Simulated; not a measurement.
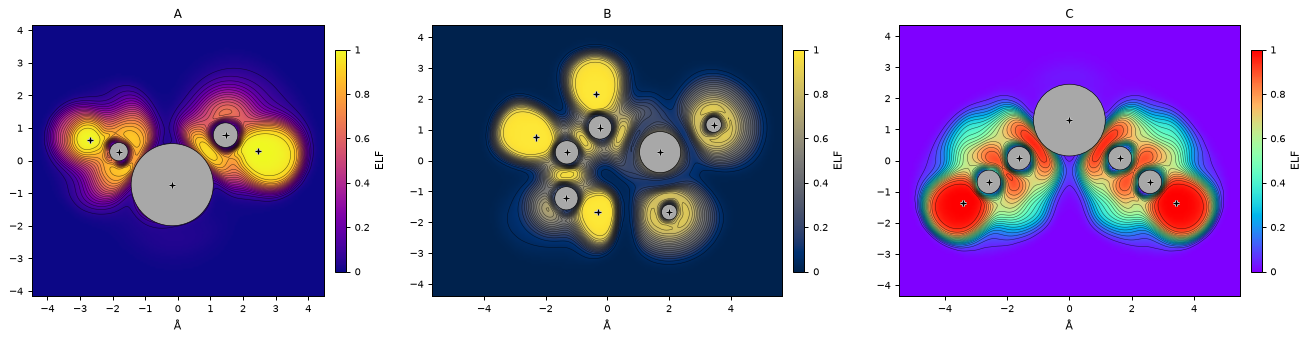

The electron localisation function of 3 systems, each on a plane through atoms (crosses mark nuclei in the plane; grey discs cover the cores).

Level of theory: isolated molecule in a Gaussian basis; Kohn-Sham density functional theory, functional PBE0.

System 1: C₃H₅F₂In (SMILES CC=[CH][In]([F])[F]), the plane of atoms C3, C2 and H10. Geometry: PBE0-D4/def2-SVP; core potentials replace the inner electrons of In.

```xyz
11

C    -1.5586    0.1096    0.2017
C    -0.1148    0.2022   -0.1555
C     0.4703    1.0984   -0.9636
F    -2.6049    2.7284   -1.6325
F    -0.1148    4.0425   -3.1086
In   -0.6604    2.6061   -1.9057
H    -2.1704    0.8867   -0.2847
H    -1.6892    0.1946    1.2933
H    -1.9604   -0.8781   -0.0789
H     0.5340   -0.5585    0.3052
H     1.5482    1.0594   -1.1455
```

System 2: CH₆O₃Zr, the plane of atoms C1, Zr5 and O2. Geometry: PBE0-D4/def2-SVP; core potentials replace the inner electrons of Zr.

```yaml
atoms:
  - { symbol: C, position_ang: [-1.6536, 0.6661, 0.3538] }
  - { symbol: O, position_ang: [0.9592, -0.9597, 1.5760] }
  - { symbol: O, position_ang: [1.3556, 0.9100, -1.0062] }
  - { symbol: O, position_ang: [-0.2495, -1.8611, -1.2607] }
  - { symbol: Zr, position_ang: [0.2532, -0.3948, -0.1216] }
  - { symbol: H, position_ang: [-1.4769, 1.5367, 1.0107] }
  - { symbol: H, position_ang: [-2.1474, 1.0359, -0.5627] }
  - { symbol: H, position_ang: [-2.3673, -0.0008, 0.8701] }
  - { symbol: H, position_ang: [1.4279, -1.3015, 2.3349] }
  - { symbol: H, position_ang: [2.0100, 1.4428, -1.4537] }
  - { symbol: H, position_ang: [-0.3454, -2.6234, -1.8281] }
```

System 3: C₄H₄O₂Ti, the plane of atoms C2, Ti7 and C3. Geometry: PBE0-D4/def2-SVP.

```xyz
11

C     1.1576   -2.4741    0.9008
C     0.7874   -1.3170    0.7332
C    -0.9676    0.5298   -1.2757
C    -1.6390    0.4688   -2.3002
O    -0.8261    1.1318    1.7740
O     1.5301    1.6571    0.1985
Ti    0.1525    0.5875    0.4188
H     1.4811   -3.4911    1.0453
H    -1.6363    0.7857    2.1637
H     2.2535    1.6527   -0.4378
H    -2.2280    0.4120   -3.2000
```

Question: Which map belongs to which system?

Answer: Panel A is system 2, CH₆O₃Zr: the plane holds C, O, Zr and H. Zr–O (1.92 Å): the ELF peaks at about 0.80 in the valence shell of O, 0.5 Å from its nucleus, and drops to about 0.20 between the two atoms. Panel B is system 1, C₃H₅F₂In: the plane holds C, F, In and H. C–C (1.34 Å): the ELF peaks at about 0.90 between the atoms (a short, multiple covalent bond). Panel C is system 3, C₄H₄O₂Ti: the plane holds C, Ti and H. C–C (1.23 Å): the ELF peaks at about 0.85 between the atoms: a short, multiple covalent bond.

Run times: 3 timed runs behind this (inputs of 11 atoms) took 6.9 to 11 s of wall time each, on 2 threads of various Arm Neoverse and Intel Xeon processors. Launch command of the longest: `dft run input.yaml --threads 2 --pin off --max-ram 6090MiB --events-out events.jsonl --progress --plain --runs-dir runs`. The hosts were shared, and the program was a development build.
